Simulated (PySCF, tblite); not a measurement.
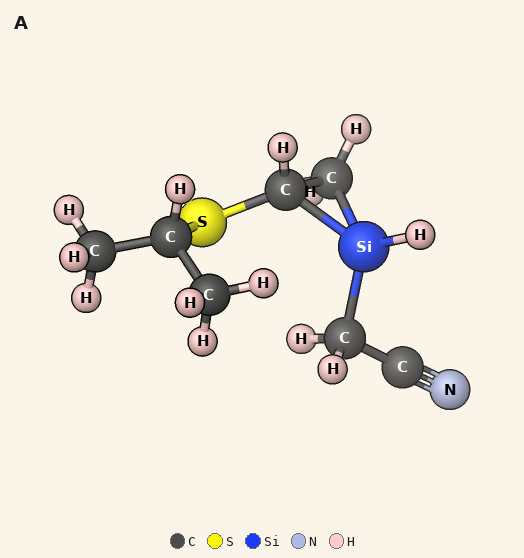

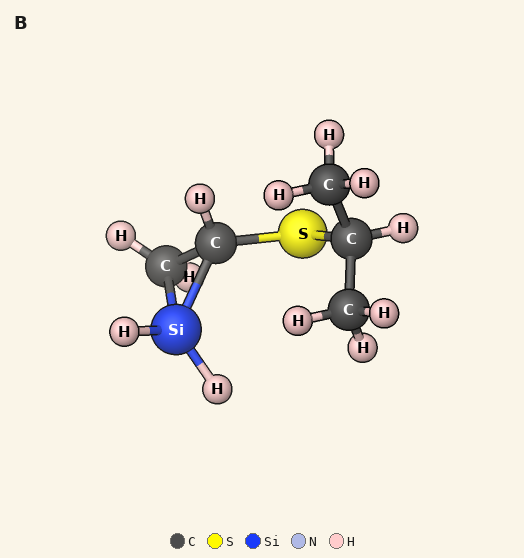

Two related species, optimised with GFN2-xTB; properties computed with PySCF 2.14.0. Both: charge 0, singlet.

Question: What are A and B?

Answer: A is C7H13NSSi (CC(C)S[C@@H]1C[Si@@H]1CC#N), B is C5H12SSi (CC(C)S[C@H]1C[SiH2]1).

Compare them. With PBE0/pcSseg-1: dipole moment (D), HOMO–LUMO gap (eV), HOMO energy (Kohn–Sham orbital) (eV), shielding of Si (ppm), Hirshfeld charge of Si (e), IAO charge of Si (e). With GFN2-xTB: mean Si–C length (Å), mean Si–H length (Å).

```csv
quantity,A,B
dipole moment (D),4.70,1.73
HOMO–LUMO gap (eV),6.12,5.95
HOMO energy (Kohn–Sham orbital) (eV),−6.19,−5.87
shielding of Si (ppm),456.2,490.6
Hirshfeld charge of Si (e),0.35,0.30
IAO charge of Si (e),0.80,0.61
mean Si–C length (Å),1.895,1.888
mean Si–H length (Å),1.450,1.450
```

Each is one conformer, and GFN2-xTB frequency runs at these geometries show minima.

The geometry is semi-empirical. Around Si such bond lengths and angles can be off by a tenth of an ångström or more and by several degrees, and values that hang on the shape move with them.

Wall times with 19 to 23 atoms in the input: PBE0/pcSseg-1 NMR shielding in PySCF (2 runs), 59 s to 2 min each. They ran on one thread of Arm Neoverse N1. Each time covers all that its run computed. The hosts were shared with other jobs.
